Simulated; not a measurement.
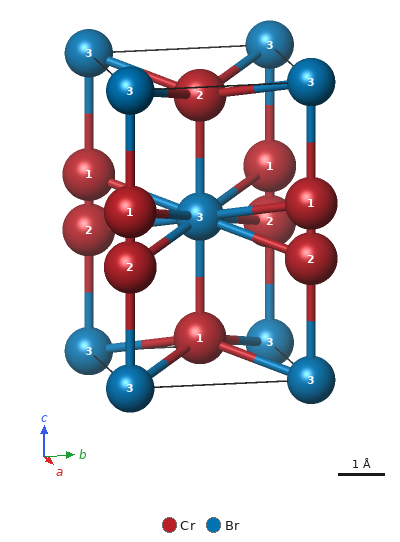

The structure as given in the input (ball-and-stick view of the cell 2 times as large as that of the calculation, set on its symmetry axes, seen slightly off an axis; atoms are numbered from 1 in the order of the input). Near neighbours in the crystal (not all of them lie inside the picture): Cr has 5 Br at 2.73 to 2.96 Å and 1 Cr at 1.25 Å; Br has 10 Cr at 2.73 to 2.96 Å.

# Run report: Cr$_{2}$Br, single-point calculation

Cr$_{2}$Br (3 atoms in the cell), computed with DFT PBE, scalar-relativistic, plane waves, PAW, spin-polarised.

The structure was built on a prototype by a generator; it need not be a known phase. It belongs to a series of runs on one base structure; here: anti-CaC2 type (I4/mmm, No. 139). Figures and captions count atoms from 1; the log counts them from 0 in places.

The input
```yaml
crystal:
  lattice:
    - [-2.0427687848, 2.0427687848, 3.3503508604]
    - [2.0427687848, -2.0427687848, 3.3503508604]
    - [2.0427687848, 2.0427687848, -3.3503508604]
  atoms:
    - { symbol: Cr, position: [0.593, 0.593, 0.0], spin: 3.0 }
    - { symbol: Cr, position: [0.407, 0.407, 0.0], spin: 3.0 }
    - { symbol: Br, position: [0.0, 0.0, 0.0] }
basis:
  ecutwfc: 420
kpoints:
  mp_grid: { grid: [6, 6, 6] }
hamiltonian:
  xc: pbe
scf:
  occupations: { method: gaussian, width: 0.1 }
  lower_state_search: "off"
output:
  forces: true
  stress: true
  eigenvalues: true
  populations: true
magnetization:
  spin_polarized: true
```

Machine: 1 thread of Arm Neoverse V1, 24 GiB of memory available, shared host.

Run as:
```bash
dft run input.yaml --threads 1 --pin off --max-ram 2560MiB --backend cpu --events-out ev --progress --plain --runs-dir out
```

Output
```
Engine: dft, aarch64-unknown-linux-gnu
Pseudopotentials: kind: paw
Pseudopotential: Cr, paw, valence charge 14, recommended cutoff 420 eV (normal), Cr.paw
Pseudopotential: Br, paw, valence charge 7, recommended cutoff 420 eV (normal), Br.paw
Functional definition: PBE
  parameter kappa = 0.804
  parameter beta = 0.06672455060314922
  exchange = pbe_x(kappa = kappa, mu = beta*pi^2/3)
  correlation = pbe_c(beta = beta)
Crystal: 3 atoms, lattice volume = 55.923 Å³
Basis set: ecut = 420 eV, 1095 PW (Γ), exchange–correlation on 60×60×60 points (8 copies of the dense FFT grid, shifted against one another)
Bands: 25, of which v1, the nominal top of the filled ones, is band 18 counted from 1 (17 counted from 0)
Symmetry: 16 space group operations
Space group: I4/mmm (ITA 139), of the structure as read, at distance tolerance 3.8e-5 Å
Magnetic group: BNS 139.531 (UNI 1191), of the structure as read, at distance tolerance 3.8e-5 Å
k-points: 30 of 216
Non-local potential: Cr, projectors of the file, l = 0: 3, l = 1: 2, l = 2: 3, l = 3: 1
Non-local potential: Br, projectors of the file, l = 0: 2, l = 1: 2, l = 2: 2
PAW form: soft (Blöchl's): semilocal exchange-correlation on the pseudo side does not see the compensation charge
PAW one-centre angular grid: Cr, 590 points (default); XC on 64 Gauss nodes
PAW one-centre angular grid: Br, 110 points (default); XC on 64 Gauss nodes
Initial density: superposition of atomic densities (chi_scale 0.1, normalization cell, long waves kept (reshape's long-wave potential 0.00 eV rms))
Starting moments: Σ|m| = 6 μB on 2 of 3 sites
Initial wavefunctions: pseudopotential atomic-orbital guess
Functional: x = pbe(κ = 0.804, μ = 0.2195149727645171), c = pbe(β = 0.06672455060314922)
SCF iter   1: F=—  HF=-9527.402928 eV  |F-HF|=—  |Δ(HF+E_count)|=         —  Δρ=2.17e-1 (↑7.61e-2 ↓2.17e-1)  dr2=4.96e1  dr2_m=5.03e0  M=2.171 μB ∫|m|=2.196 μB  β_m=0.30  ethr=3.10e-3  ⟨swp⟩=5.8  Hψ=6394  notcnv=0
preconditioner: auto → Kerker (q_TF=auto, 2.523 Å⁻¹)  [metal: Δε(μ)=0.065 eV  Ē_g=9.455 eV  σ=0.100 eV  W_gap=0.35  n_scr=14 (ndim 8)  ℏωp=21.6 eV  f_vac=0.000  D(μ)=2.61/eV (n_scr^D=22)]
spin=Collinear: Kerker preconditioning applied to the charge; magnetization (m = ρ↑ − ρ↓) channel mixes plain (no charge-response kernel on spin).
SCF iter   2: F=—  HF=-9520.732581 eV  |F-HF|=—  |Δ(HF+E_count)|=    6.67e0  Δρ=1.67e-1 (↑9.72e-2 ↓1.67e-1)  dr2=7.61e0  dr2_m=8.64e0  M=0.991 μB ∫|m|=1.152 μB  β_m=0.30  ethr=3.10e-3  ⟨swp⟩=3.0  Hψ=3662  notcnv=0  defer=129
Mixer restart at iter 2: flushing history
spin-set hold released at iteration 2 (the charge has settled, or the pull on large starting moments outlasts its swing): the magnetisation degrees of freedom join the quasi-Newton model from the next iteration; the mixer history was flushed
SCF iter   3: F=—  HF=-9520.983756 eV  |F-HF|=—  |Δ(HF+E_count)|=   2.51e-1  Δρ=1.16e-1 (↑9.05e-2 ↓1.16e-1)  dr2=2.36e0  dr2_m=5.30e0  M=0.840 μB ∫|m|=0.900 μB  β_m=0.65  ethr=3.10e-3  ⟨swp⟩=2.4  Hψ=2668  notcnv=0  defer=124
SCF iter   4: F=—  HF=-9522.059745 eV  |F-HF|=—  |Δ(HF+E_count)|=    1.08e0  Δρ=2.49e-2 (↑1.69e-2 ↓2.49e-2)  dr2=9.33e-1  dr2_m=1.59e-2  M=0.454 μB ∫|m|=0.460 μB  β_m=0.58  ethr=3.10e-3  ⟨swp⟩=2.6  Hψ=3003  notcnv=0  defer=125
SCF iter   5: F=—  HF=-9521.748976 eV  |F-HF|=—  |Δ(HF+E_count)|=   3.11e-1  Δρ=4.62e-3 (↑4.62e-3 ↓2.69e-3)  dr2=1.63e-2  dr2_m=3.98e-3  M=0.322 μB ∫|m|=0.326 μB  β_m=0.68  ethr=2.67e-3  ⟨swp⟩=2.6  Hψ=2772  notcnv=0  defer=126
SCF iter   6: F=—  HF=-9521.760649 eV  |F-HF|=—  |Δ(HF+E_count)|=   1.17e-2  Δρ=2.58e-3 (↑2.58e-3 ↓1.68e-3)  dr2=5.12e-3  dr2_m=1.05e-3  M=0.239 μB ∫|m|=0.242 μB  β_m=0.84  ethr=4.64e-5  ⟨swp⟩=2.5  Hψ=2444  notcnv=0  defer=125
SCF iter   7: F=—  HF=-9521.770237 eV  |F-HF|=—  |Δ(HF+E_count)|=   9.59e-3  Δρ=1.05e-3 (↑1.05e-3 ↓8.51e-4)  dr2=2.06e-4  dr2_m=4.25e-4  M=0.111 μB ∫|m|=0.113 μB  β_m=0.92  ethr=1.46e-5  ⟨swp⟩=2.1  Hψ=2034  notcnv=0  defer=125
SCF iter   8: F=—  HF=-9521.773926 eV  |F-HF|=—  |Δ(HF+E_count)|=   3.69e-3  Δρ=3.55e-4 (↑3.55e-4 ↓3.18e-4)  dr2=1.14e-5  dr2_m=5.49e-5  M=0.043 μB ∫|m|=0.044 μB  β_m=0.96  ethr=5.90e-7  ⟨swp⟩=3.2  Hψ=2844  notcnv=0  defer=125
SCF iter   9: F=—  HF=-9521.774641 eV  |F-HF|=—  |Δ(HF+E_count)|=   7.15e-4  Δρ=1.00e-4 (↑1.00e-4 ↓9.09e-5)  dr2=1.45e-6  dr2_m=3.94e-6  M=0.011 μB ∫|m|=0.012 μB  β_m=0.98  ethr=3.26e-8  ⟨swp⟩=3.0  Hψ=2971  notcnv=0  defer=125
SCF iter  10: F=—  HF=-9521.774694 eV  |F-HF|=—  |Δ(HF+E_count)|=   5.24e-5  Δρ=2.53e-5 (↑2.53e-5 ↓2.44e-5)  dr2=2.73e-7  dr2_m=2.39e-7  M=0.002 μB ∫|m|=0.003 μB  β_m=0.99  ethr=4.14e-9  ⟨swp⟩=3.0  Hψ=2835  notcnv=0  defer=125
iter 11 did not close the SCF: its close was put off for a magnetic moment that had not settled (scf_convergence_deferred on its scf_iter line)
SCF iter  11: F=-9521.774696 eV  HF=-9521.774696 eV  |F-HF|=1.48e-8  |Δ(HF+E_count)|=   2.41e-6  Δρ=4.96e-6 (↑3.80e-6 ↓4.96e-6)  dr2=3.28e-8  dr2_m=4.14e-9  M=0.000 μB ∫|m|=0.000 μB  β_m=0.99  ethr=2.86e-10  ⟨swp⟩=12.4  Hψ=8349  notcnv=0
iter 12 did not close the SCF: its close was put off for a magnetic moment that had not settled (scf_convergence_deferred on its scf_iter line)
SCF iter  12: F=-9521.774696 eV  HF=-9521.774696 eV  |F-HF|=2.36e-9  |Δ(HF+E_count)|=   3.11e-8  Δρ=1.77e-6 (↑1.17e-6 ↓1.77e-6)  dr2=3.72e-9  dr2_m=5.81e-10  M=0.000 μB ∫|m|=0.000 μB  β_m=1.00  ethr=9.36e-11  ⟨swp⟩=2.0  Hψ=4477  notcnv=0
SCF iter  13: F=-9521.774696 eV  HF=-9521.774696 eV  |F-HF|=2.46e-10  |Δ(HF+E_count)|=   6.80e-9  Δρ=6.78e-7 (↑4.68e-7 ↓6.78e-7)  dr2=5.66e-10  dr2_m=1.97e-11  M=-0.000 μB ∫|m|=0.000 μB  ethr=1.06e-11  ⟨swp⟩=1.7  Hψ=3789  notcnv=0
WARN: the starting moments were not kept: the SCF closed with an absolute magnetisation of 7.5e-6 μB, where they sum to 6 μB in size (2 sites). That is at most 0.1 of that sum. Measured as dr2_m measures the in/out step, that magnetisation stands 3.8e-12 eV from none, at or under the dr2_threshold of 1.0e-7 eV: it is no larger than a step whose dr2_m would equal this threshold. The system may hold no moment; this SCF shows only that its start led to no more than that. To try another start: raise the starting moments (crystal.atoms[].spin, magnetization.per_species, magnetization.initial_magnetization, or on a non-collinear deck that types none of these the spinor_matrix: blocks that start its atoms; where the total moment is fixed, keep their sum and leave initial_magnetization as it is; typed ones take the place of any that the run laid by itself, positive ones on a crystal's lanthanoids without a Hubbard term where scf.initial_density.shell_occupations: [] is typed) or, if the notice of its spin-set hold's release reads "site moments contracting" or "site moments show no strong build", lengthen the hold (scf.mixing.spin_hold: { on: { confirm: 4 } }). Each may lead to a state that holds a moment. A second SCF, from the converged charge density, with the starting moments and any scf.initial_density.shell_occupations laid on it anew, would have followed, and was not run: the deck does not ask for one (magnetization.retry_lost_moments is false, the default). To let it run, set magnetization.retry_lost_moments: true and run the deck again, where that key's refused combinations let it; where memory then withholds it, that run's warning says so.
SCF 1 converged in 13 iterations: F = -9521.774696 eV  dr2 = 5.66e-10
  greatest PAW one-centre occupation: 1.007 electrons in one spin orbital (limit 2), on the Cr atom at site 1 (counted from 0), in its partial waves of l = 0
```

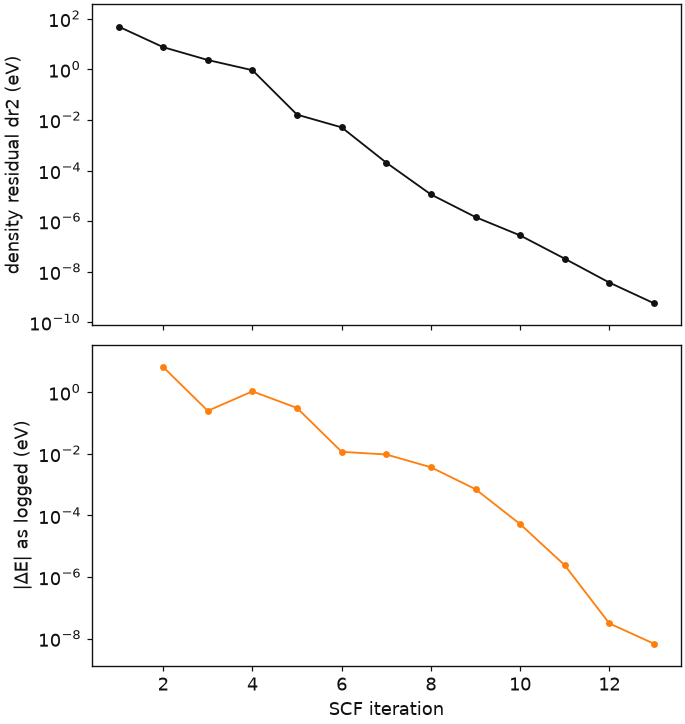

Convergence of the self-consistent field: density residual dr2 and size of the energy change against the SCF iteration. The residual falls at every step.

```
SCF converged after 13 iterations
Magnetization: -0.0000 μB (17.5000 up, 17.5000 down)
Absolute magnetization: 0.0000 μB (∫|ρ↑−ρ↓|, with the PAW one-centre terms)
Spin contamination: 0.0000 ħ² per cell (⟨S²⟩ above its minimum at these occupations)
Per-site moments (μB) at R_I (Å): [(-3.3862253617181633e-7, 0.5141113395283801), (-3.386225361368825e-7, 0.5141113395283801), (-4.6227980848778417e-7, 1.12496406015081)]
Free energy (F): -9521.774696 eV
Harris-Foulkes:  -9521.774696 eV  (|F-HF|=2.46e-10)
Internal energy: -9521.768335 eV  (E = F + TS)
E sigma→0 (E₀):  -9521.771516 eV
Entropy (-TS):   -0.006361 eV (-2.120 meV/atom)
Fermi energy:    12.145962 eV
--- Per-component energies (eV) ---
  E_band       = -525.039425
  E_kinetic    = 836.827781
  E_local      = -5061.620724  (includes V_loc(G=0)·N_el)
  E_nonlocal   = 303.190271
  E_hartree    = 2211.554135
  E_xc         = -538.011240
  E_vxc        = -452.455029  (∫ρ·V_xc dr)
  E_paw        = -4688.293490  (= ΣΔE_a)
  E_vpaw       = -574.092539  (= ΣTr[D̂ρ^β])
  E_aug_tail   = 0.000786  (compensation charges beyond the density's cutoff)
  E_ewald      = -2585.415854
  E_smearing   = -0.006361  (= −TS)
  E_closure    = -0.000000  (closes the sum)
  Σ components = -9521.774696   (vs F -9521.774696, Δ=0.00e0)
--- Forces (eV/Å), atoms counted from 1 ---
  atom   1  Cr     0.00000000     0.00000000   120.18644768
  atom   2  Cr    -0.00000000    -0.00000000  -120.18644768
  atom   3  Br     0.00000000    -0.00000000     0.00000000
  max |Σ_I F_I| component: 1.42e-14 eV/Å
--- Stress (GPa, compression-positive) ---
       12.577778       0.000000       0.000000
        0.000000      12.577778      -0.000000
        0.000000      -0.000000     436.926336
  P = ⅓ Tr σ = 154.0273 GPa (1540.273 kbar)
--- Band table (eV; the first three rows and the last of 60) ---
  k-point 0 ↑: bands = ["-68.7326", "-56.2170", "-37.6008", "-34.7474", "-34.7474", "-29.6131", "-29.6131", "-23.7549", "-5.9462", "5.4075", "5.4075", "6.2453", "6.4533", "7.0668", "7.0668", "7.9598", "8.0269", "10.2302", "12.8378", "13.6894", "13.6894", "14.0372", "17.9899", "18.3823", "19.2040"]
  k-point 1 ↑: bands = ["-68.7326", "-56.2175", "-37.5996", "-34.7492", "-34.7477", "-29.6138", "-29.6112", "-23.7594", "-5.8326", "4.6329", "5.3204", "5.7299", "6.1246", "6.6752", "7.4384", "8.4377", "9.1570", "11.2247", "12.2705", "13.4391", "13.8874", "14.7480", "16.6334", "17.6011", "18.0501"]
  k-point 2 ↑: bands = ["-68.7325", "-56.2179", "-37.5969", "-34.7529", "-34.7486", "-29.6152", "-29.6071", "-23.7615", "-5.6462", "4.2114", "5.1398", "5.5142", "5.8516", "6.4149", "7.3606", "8.6977", "9.0736", "11.5561", "12.7303", "13.7003", "13.9659", "15.2830", "15.9088", "17.7105", "18.2921"]
  k-point 29 ↓: bands = ["-68.7324", "-56.2195", "-37.5910", "-34.7518", "-34.7518", "-29.6050", "-29.6050", "-23.7683", "-5.7535", "4.3660", "5.3091", "5.3091", "6.3890", "6.3890", "7.0378", "7.4181", "8.3442", "13.0316", "13.4617", "13.8774", "14.7466", "16.3452", "17.2208", "17.2208", "19.0336"]
--- Löwdin populations: 3 sites ---
  site symbol       q [e]    m [muB]
     0     Cr     13.6219    -0.0000
     1     Cr     13.6219    -0.0000
     2     Br      7.3335    -0.0000
  spilling = 0.012077 (of n_electrons = 35.000000)
```

File populations.tsv
```
# site	symbol	l	j	q_up	q_dn
# orbitals = lowdin
# n_electrons = 35.000000
# spilling = 0.012077
0	Cr	0_3S	-	0.971038	0.971038
0	Cr	0_4S	-	0.312404	0.312406
0	Cr	1_3P	-	2.944870	2.944870
0	Cr	2_3D	-	2.582637	2.582638
1	Cr	0_3S	-	0.971038	0.971038
1	Cr	0_4S	-	0.312404	0.312406
1	Cr	1_3P	-	2.944870	2.944870
1	Cr	2_3D	-	2.582637	2.582638
2	Br	0_4S	-	0.960809	0.960809
2	Br	1_4P	-	2.705937	2.705937
```

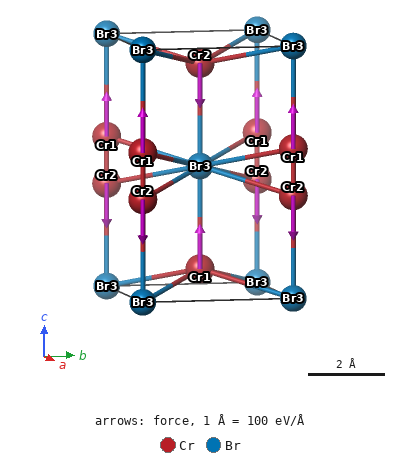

Forces on the atoms as pink arrows (ball-and-stick view of the cell 2 times as large as that of the calculation, set on its symmetry axes, seen slightly off an axis; atoms are numbered from 1 in the order of the input). The largest act on Cr1, Cr2 (120.19 eV/Å). The geometry is not a stationary point of this energy.

Key numbers

```json
{"quantity": "outcome", "value": "converged"}
{"quantity": "space group (tolerance 0.01 Å)", "value": "I4/mmm (139)"}
{"quantity": "electrons treated", "value": "35"}
{"quantity": "free energy", "value": "−9521.7747 eV"}
{"quantity": "Fermi energy", "value": "12.146 eV"}
{"quantity": "gap on the k-point mesh", "value": "none (metallic)"}
{"quantity": "net moment of the cell", "value": "0.00 μB"}
{"quantity": "integrated absolute moment", "value": "0.00 μB"}
{"quantity": "pressure", "value": "154.03 GPa"}
{"quantity": "largest force (length of the vector)", "value": "120.186 eV/Å"}
{"quantity": "wall time", "value": "9 s"}
{"quantity": "peak memory", "value": "0.35 GiB"}
```

The program warns: some starting moments were not kept.
